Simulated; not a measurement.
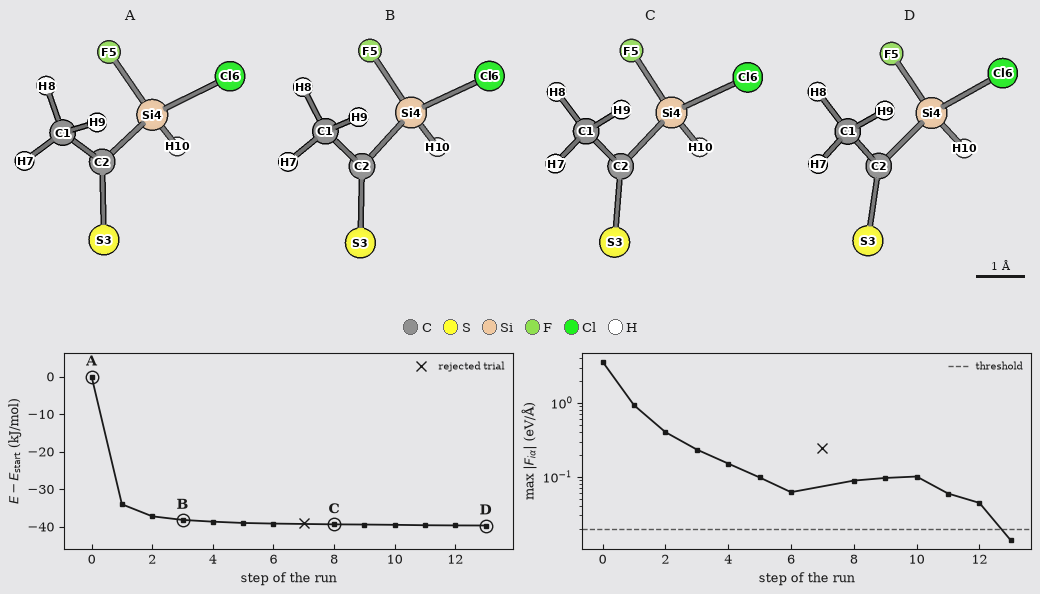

Frames of a relaxation of C2H4ClFSSi, marked on the history of the run. A ball-and-stick model, seen from a free direction.

The run prepares the start of a later molecular dynamics calculation, from a guessed geometry.

Level of theory: RKS PBE0-D4/STO-3G. Settings: no spin polarisation; force threshold 0.02 eV/Å; at most 40 steps.

What happens along the run?

Over 12 accepted moves (13 points after the start) the energy falls by 39.7 kJ/mol. Largest force component: 3.6 eV/Å at the start, 0.014 eV/Å at the end. The line search rejected the trial step at point 7 of the run, counted from 0. S3 moves most after the best rigid fit: 0.42 Å. By element the largest moves are S 0.42 Å, H 0.41 Å, Cl 0.29 Å, C 0.15 Å, F 0.14 Å, Si 0.05 Å. Some distances before and after: C1–H9 1.166 → 1.102 Å, C1–H7 1.043 → 1.098 Å, C1–C2 1.499 → 1.536 Å, Si4–F5 1.666 → 1.630 Å. Bond angles that change, for instance: C1–C2–Si4 123.9° → 113.8°, S3–C2–Si4 116.3° → 122.5°, C2–Si4–H10 118.2° → 112.2°. Among other motions, groups turn about C1–C2 by about 25°. From step 0 to 3: H9 moves most (0.16 Å), energy −38.2 kJ/mol. From step 3 to 8: H atoms move most (0.21 Å), energy −1.18 kJ/mol. From step 8 to 13: S3 moves most (0.17 Å), energy −0.31 kJ/mol.

Limits of the set-up: STO-3G is a minimal basis, so the numbers are rough.

Timing: the PBE0-D4/STO-3G relaxation behind this (10 atoms in its input) took 54 s of wall time on one thread of Intel Xeon 6975P-C (Granite Rapids). The command was `dft run input.yaml --threads 1 --pin off --max-ram 2048MiB --backend cpu --events-out ev --progress --plain --runs-dir out`. The host was shared, so the time is rough. The program was a development build.
